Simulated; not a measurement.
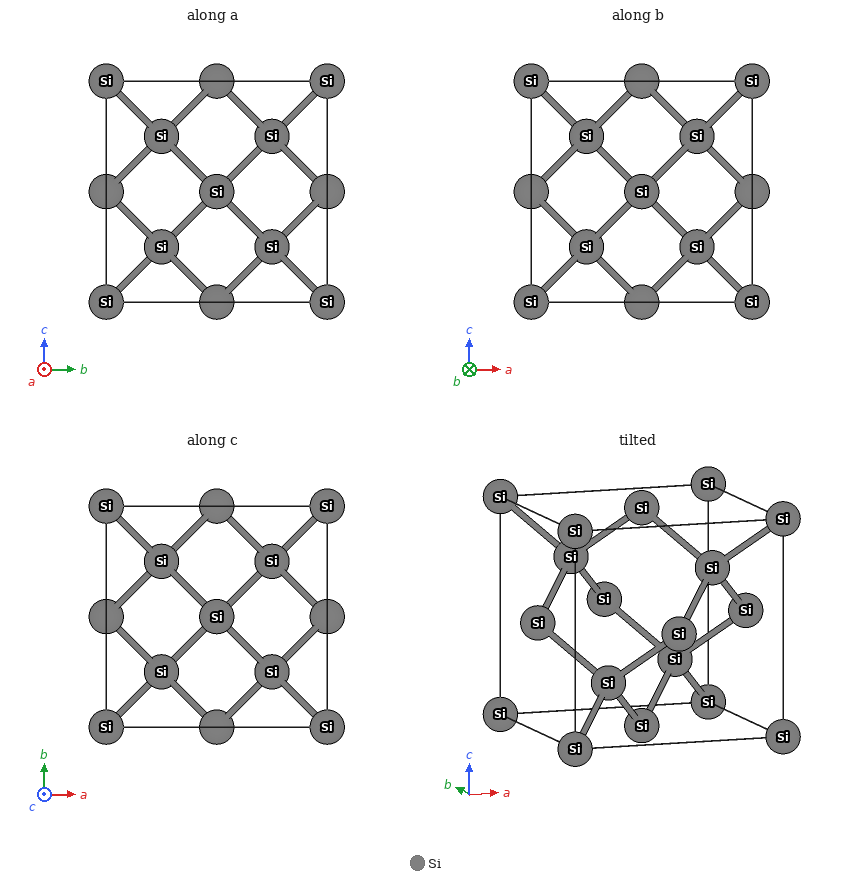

The crystal in a ball-and-stick representation, seen along the a axis, along the b axis, along the c axis and slightly off an axis. Lines trace the edges of the conventional unit cell.

Lattice parameters: a = 5.412 Å, b = 5.412 Å, c = 5.412 Å, α = 90.00°, β = 90.00°, γ = 90.00°.

**Write down what is shown as a table of Wyckoff sites.**

Space group Fd-3m:1 (No. 227).
```tsv
atom	site	x	y	z
Si	8a	0.0000	0.0000	0.0000
```

The structure comes from the standard structure of this element. The cell was then strained or its atoms displaced on purpose. It was run through an electronic-structure code as a DFT input.

The LDA single point behind this (2 atoms in its input) needed 1.8 s of wall time on 4 threads (processor not recorded). The program was a development build.
